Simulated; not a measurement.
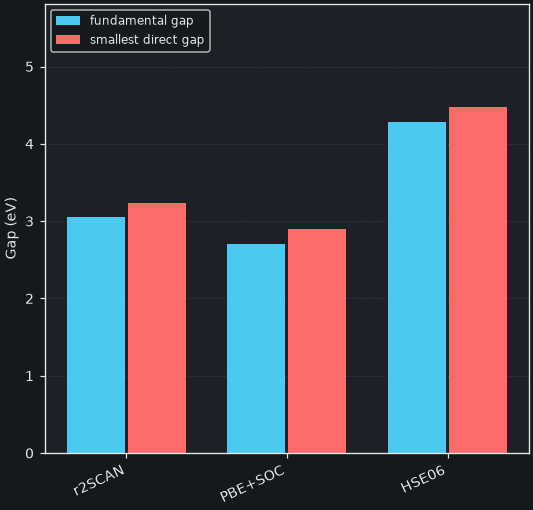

Gaps of Hf₃TiO₈, space group Pmm2 (No. 25), 12 atoms in the cell, tetragonal host type, at several levels of theory on one cell (plane waves and PAW; edges over the mesh and the special points).

Question: How does the gap depend on the level, and does its kind change?

Answer: In rising order: PBE+SOC 2.71 eV, r2SCAN 3.06 eV and HSE06 4.28 eV. It is indirect at every level.

Run times: 3 timed runs behind this (inputs of 12 atoms) took 32 s to 2.1 min of wall time each, on one NVIDIA H100 GPU, with 2 threads of AMD EPYC 7R13 (Zen 3). The machines were shared, and the program was a development build.
